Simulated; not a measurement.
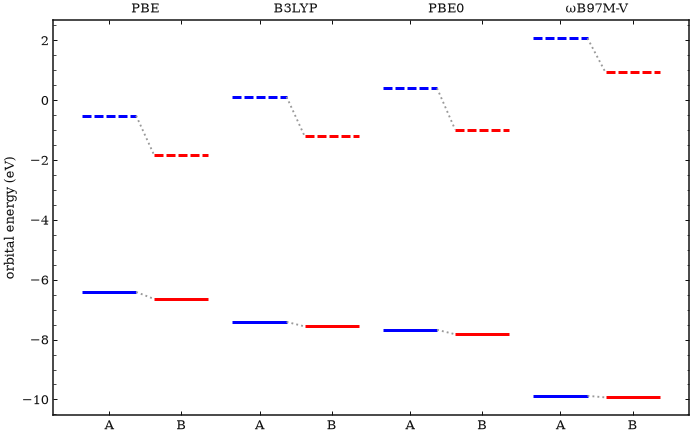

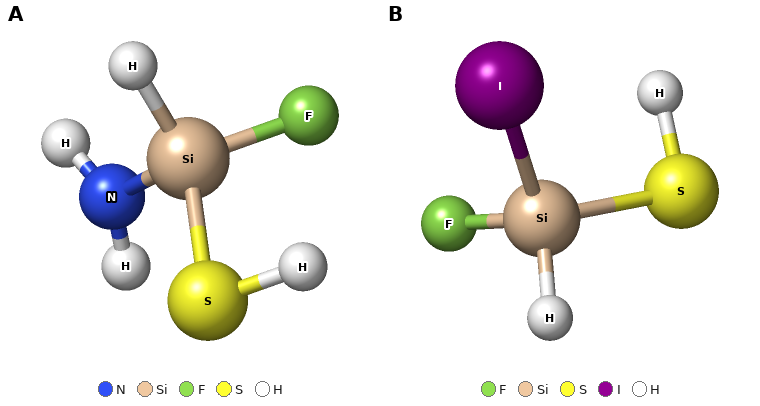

One change: A, SiNH₄SF (SMILES N[Si@H](F)S), becomes B, SiH₂SIF (SMILES F[Si@@H](S)I). NH₂ on Si is replaced by I. HOMO (solid) and LUMO (dashed) computed in def2-TZVPP at PBE0-D4/def2-TZVP geometries, both minima by their frequencies, gas phase. Empty levels above zero depend strongly on the basis.

What does the change do to HOMO and LUMO?

PBE: the HOMO falls by 0.23 eV, the LUMO falls by 1.32 eV, and the separation goes from 5.89 to 4.80 eV. B3LYP: the HOMO falls by 0.15 eV, the LUMO falls by 1.32 eV, and the separation goes from 7.52 to 6.35 eV. PBE0: the HOMO falls by 0.15 eV, the LUMO falls by 1.38 eV, and the separation goes from 8.07 to 6.84 eV. ωB97M-V: the HOMO falls by 0.05 eV, the LUMO falls by 1.14 eV, and the separation goes from 11.95 to 10.86 eV.

Do the functionals agree on the effect?

They agree on the direction for both levels; the HOMO shift lies between −0.23 and −0.05 eV and the LUMO shift between −1.38 and −1.14 eV, while the separations themselves differ by up to 6.1 eV between functionals.

Note: core potentials past krypton; spin-orbit coupling is left out, and with I it can shift these values.
